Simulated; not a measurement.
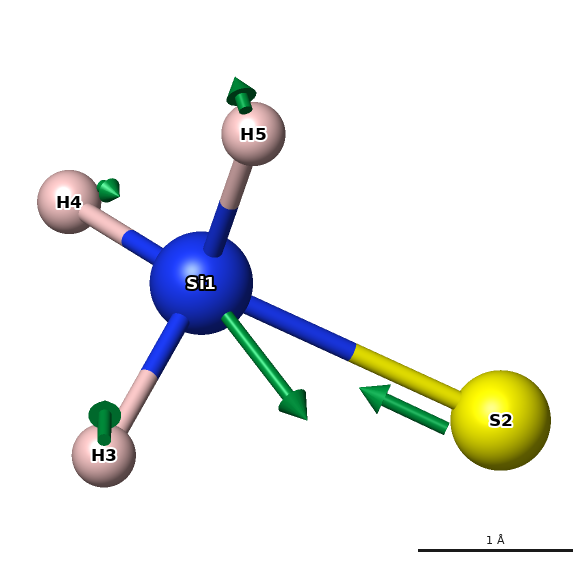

Arrows show the forces on the atoms, 0.6 Å of arrow for 1 eV/Å; forces under a tenth of the largest aren't drawn. State: neutral, doublet. Level of theory: PBE-D4/def2-TZVPP.

Question: On which atom is the force largest, and how large is it?

Answer: On Si1: 1.60 eV/Å.

Question: Which bond do the forces act along most?

Answer: Si1–S2, now 2.206 Å: the forces pull its atoms together, so a first step downhill shortens it.

List the force components in the frame of the picture (x right, y up, z towards the viewer), in eV/Å.

```
atom     Fx     Fy     Fz
 Si1   0.88  −1.14   0.70
  S2  −0.96   0.45  −0.01
  H3   0.01   0.43  −0.69
  H4   0.19  −0.12   0.23
  H5  −0.12   0.37  −0.23
```

Run time: the PBE-D4/def2-TZVPP run behind this (5 atoms in its input) took 10 s on 2 threads (processor not recorded). The program was a development build.
